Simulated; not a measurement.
# Work function of Mo(110) under Si

PBE in the unnamed code; the work function is that of the covered face.

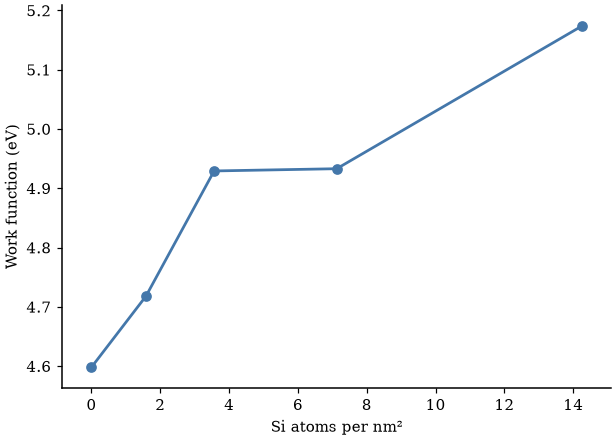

The clean face has 4.60 eV. With Si the work function rises to 5.17 eV at 14.3 per nm², the densest layer that was run. Si was placed in hollows in every run. Whether layers this dense form on the real surface, or with other sites, isn't tested.

| Si per nm² | work function (eV) |
| --- | --- |
| 0.00 | 4.60 |
| 1.58 | 4.72 |
| 3.56 | 4.93 |
| 7.13 | 4.93 |
| 14.25 | 5.17 |

Values given without a source come from calculations.

Measured cost of this study's runs, whether or not they are used above (unnamed code, PBE, cutoff 420 eV), all on 4 threads of Arm Neoverse V1, shared host:

| run | formula | atoms | k-mesh | wall time |
| --- | --- | --- | --- | --- |
| relaxation of atoms | Mo | 4 | 12×12×1 | 26 s |
| relaxation of atoms | SiMo36 | 37 | 4×4×1 | 20 min |
| relaxation of atoms and DOS | SiMo16 | 17 | 6×6×1 | 5.5 min |
| relaxation of atoms and DOS | SiMo8 | 18 | 6×6×1 | 7.2 min |
| relaxation of atoms | SiMo4 | 5 | 12×12×1 | 41 s |
